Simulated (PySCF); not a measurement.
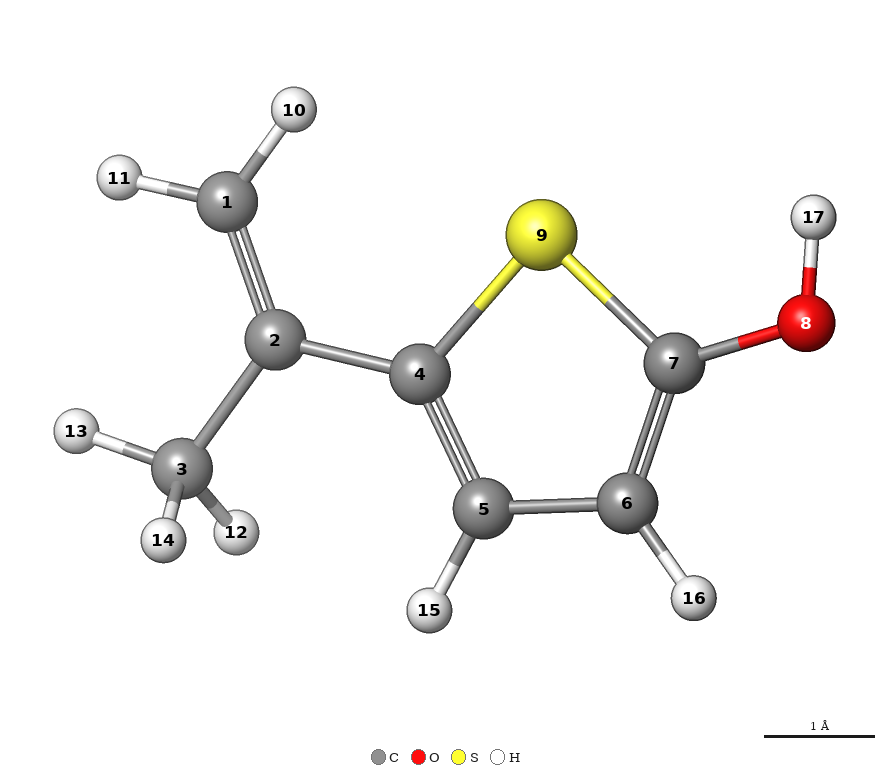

Geometry: an end point of a reaction path computed with GFN2-xTB.

Give these bond angles: C1–C2–C3, C1–C2–C4, C2–C1–H11, C2–C3–H12, C3–C2–C4, C4–C5–C6, C5–C6–C7, C5–C6–H16, C6–C5–H15, C6–C7–O8, C7–O8–H17, O8–C7–S9.

| angle | degrees |
| --- | --- |
| C1–C2–C3 | 121.7 |
| C1–C2–C4 | 122.2 |
| C2–C1–H11 | 121.6 |
| C2–C3–H12 | 110.4 |
| C3–C2–C4 | 116.1 |
| C4–C5–C6 | 114.5 |
| C5–C6–C7 | 112.4 |
| C5–C6–H16 | 124.5 |
| C6–C5–H15 | 122.3 |
| C6–C7–O8 | 126.3 |
| C7–O8–H17 | 110.7 |
| O8–C7–S9 | 121.9 |

The PBE0/pcSseg-1 NMR shielding run behind this (17 atoms in its input) took 2 min on one thread (processor not recorded).
